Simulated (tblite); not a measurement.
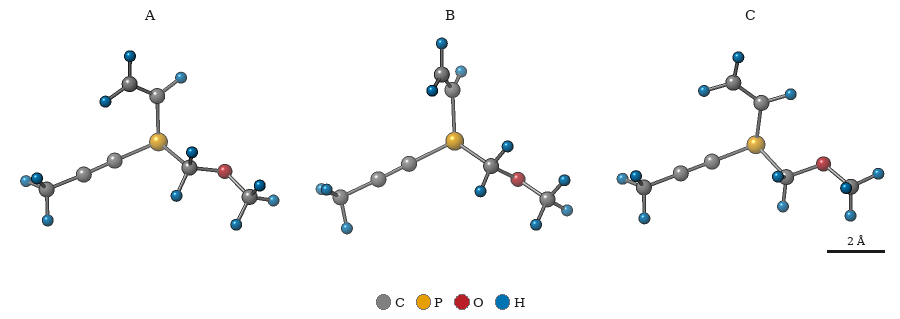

3 geometries from one relaxation of C7H11OP, in shuffled order. Style: ball-and-stick. Shown face on.

Level of theory: GFN2-xTB geometry optimisation, gas phase in tblite. 

Q: Order the frames from highest to lowest energy.

A: B, A, C. They are steps 0, 93, 209, at +32.0 kcal/mol, +2.46 kcal/mol relative to the last. An H atom moves most after the best rigid fit: 1.77 Å. Largest moves by element: H 1.77 Å, C 0.67 Å, O 0.61 Å, P 0.60 Å. Some distances before and after: C–P 1.830 → 1.873 Å, C–H 1.129 → 1.098 Å, C–C 1.477 → 1.446 Å, C–P 1.795 → 1.767 Å. Bond angles that change, for instance: C–P–C 114.5° → 96.5°, C–P–C 113.2° → 96.0°, C–P–C 113.0° → 99.6°. After 209 geometry steps the energy has fallen by 32.0 kcal/mol.
